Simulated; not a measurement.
Consider armchair WS2 nanoribbon (N = 7, bare edges).

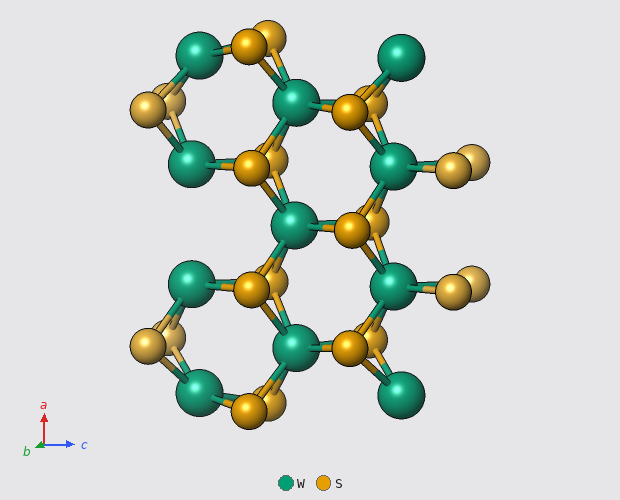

The structure (tungsten teal, sulfur orange). Some periodic images of atoms are drawn too.

The cell holds 21 atoms: 7 W and 14 S. Its edges and angles: a = 16.540 Å, b = 10.140 Å, c = 5.465 Å, α = 90.0°, β = 90.0°, γ = 90.0°. Vacuum lies along a and b. The structure's axis is c.

```xyz
21
Lattice="16.5400 0.0000 0.0000 0.0000 10.1400 0.0000 0.0000 0.0000 5.4652" Properties=species:S:1:pos:R:3
W     3.7478    5.0700    0.1686
W     6.6628    5.0700    5.4248
W     9.8772    5.0700    5.4248
W    12.7922    5.0700    0.1686
S     3.3827    6.6590    1.7677
S     3.3827    3.4810    1.7677
S     6.6408    6.6092    1.8278
S     6.6408    3.5308    1.8278
S     9.8992    6.6092    1.8278
S     9.8992    3.5308    1.8278
S    13.1573    6.6590    1.7677
S    13.1573    3.4810    1.7677
W     4.9830    5.0700    2.7880
W     8.2700    5.0700    2.7435
W    11.5570    5.0700    2.7880
S     5.1033    6.7088    4.5054
S     5.1033    3.4312    4.5054
S     8.2700    6.6502    4.5595
S     8.2700    3.4898    4.5595
S    11.4367    6.7088    4.5054
S    11.4367    3.4312    4.5054
```

Computed with an electronic-structure code: DFT PBE, plane waves, PAW; bands of a perfect wire. Settings: cutoff 420 eV, 1×1×15 k-mesh, Fermi-Dirac occupations, smearing width 0.05 eV, PAW set soft 2. Spin-orbit coupling is left out.

Question: What does the calculation give for the electronic bands?

The 182 valence electrons fill 91 bands exactly, which allows a gap. On this path the gap is direct, 0.38 eV, with the valence top at Γ and the conduction bottom at Γ.

Electronic bands along the path, in eV, zero at the Fermi level; v1 is the highest filled band, c1 the lowest empty one:

```tsv
point	v4	v3	v2	v1	c1	c2	c3	c4
Γ	-0.83	-0.77	-0.55	-0.18	0.20	0.22	0.40	0.43
Z	-0.84	-0.74	-0.51	-0.45	0.37	0.40	0.75	0.77
```

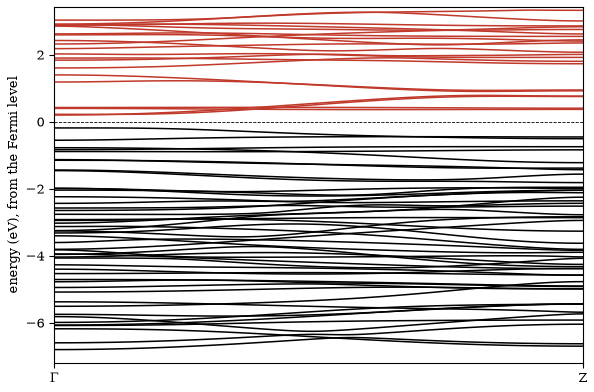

Electronic bands along the path; lines of filled and empty bands in two colours.

The run (SCF, bands and DOS, PBE, WS2, 21 atoms, k-mesh 1×1×15, cutoff 420 eV) took 3.3 min on 4 threads of Arm Neoverse V2, shared host.

[Logs are printed without paths, hosts, clocks, repeated set-up lines and the standing remarks that a program may print on its own settings, such as how far it seeks lower states.]

[Hosts, paths, dates, database ids (printed as entryN), source tags and the programs' standing remarks are cut or masked in the printed files.]
